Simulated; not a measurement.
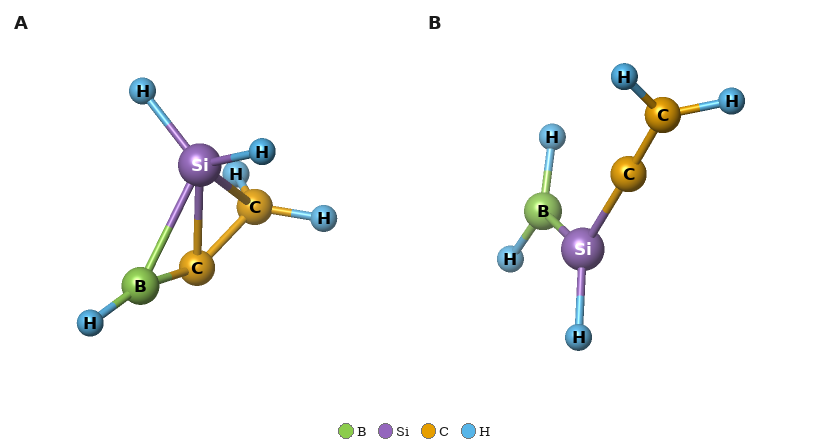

2 stationary structures of one formula. Geometries: PBE0-D4/def2-TZVP. Electronic energies: RHF-CCSD(T) (frozen core)/def2-TZVPP, without zero-point energy. No frequency run is at hand to confirm each as a minimum. Each is one conformer, not always the lowest.

Rank them by energy, lowest first.

A is lowest; B lies 1.146 eV above it.

Give E(B) − E(A) in eV at these levels too: PBE0-D4/def2-TZVPP; PBE0-D4/def2-TZVP; ωB97M-V/def2-TZVPP; r2SCAN-D4/def2-TZVPP; PBE-D4/def2-TZVPP; RHF-CCSD(T) (frozen core)/def2-TZVPP; B3LYP-D4/def2-TZVPP.

```
                               level  E(B) − E(A) (eV)
                  PBE0-D4/def2-TZVPP            +1.332
                   PBE0-D4/def2-TZVP            +1.330
                  ωB97M-V/def2-TZVPP            +1.329
                r2SCAN-D4/def2-TZVPP            +1.241
                   PBE-D4/def2-TZVPP            +1.177
RHF-CCSD(T) (frozen core)/def2-TZVPP            +1.146
                 B3LYP-D4/def2-TZVPP            +0.957
```

Timing: 14 timed runs behind this (inputs of 9 atoms) needed 2.3 to 54 s of wall time each (median 4.4 s), on 2 threads of Arm Neoverse V1. The hosts were shared with other jobs. The program was a development build.
